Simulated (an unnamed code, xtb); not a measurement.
**GeH2Cl2O (SMILES [OH][GeH]([Cl])[Cl]): methods side by side**

The species is GeH2Cl2O (6 atoms), meant as a singlet with charge 0. As SMILES, `[OH][GeH]([Cl])[Cl]`. The coordinates come from a PBE0-D4/def2-TZVP relaxation. This is one conformer, not always the lowest.

Each level gives the vertical ionisation energy (to the doublet cation) (eV). The values are calculated.

```tsv
level	kind	program	value (eV)	CPU time (all runs)
GFN2-xTB	semi-empirical	xtb	15.01	–
HF/cc-pVDZ	Hartree–Fock	unnamed code	10.92	18 s
BLYP/cc-pVDZ	GGA	unnamed code	10.42	13 s
PBE0/cc-pVDZ	global hybrid	unnamed code	11.29	21 s
r2SCAN0/cc-pVDZ	hybrid meta-GGA	unnamed code	11.52	36 s
wB97M-V/cc-pVDZ	range-separated hybrid	unnamed code	11.72	2.3 min
B2PLYP/cc-pVDZ	double hybrid	unnamed code	11.41	32 s
RPA@PBE0/cc-pVDZ	RPA	unnamed code	11.00	32 s
MP2/cc-pVDZ	perturbation theory	unnamed code	12.26	19 s
CCSD(T)/cc-pVDZ	coupled cluster or CI	unnamed code	11.60	79 s
```

All-electron rows without a relativistic Hamiltonian named are non-relativistic. The values span 10.42 to 15.01 eV. The xTB values lack the empirical shift that such differences need. The coupled-cluster rows rest on a doubtful reference here (large T1 or Brueckner and Hartree–Fock orbitals at odds), and rows may lie in different states. In the correlated wave-function rows the outer d shell of Ge is correlated, in sets not made for it. CPU times are rough (shared hosts): they show what a rung costs within a factor of a few.

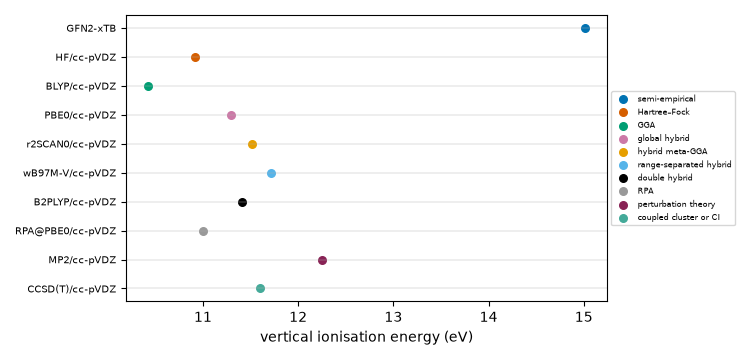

The values of the table, level by level.

Hardware used for the timed runs behind this: one thread of AMD EPYC 9R45 (Zen 5). The machines were shared, and the unnamed code was a development build.
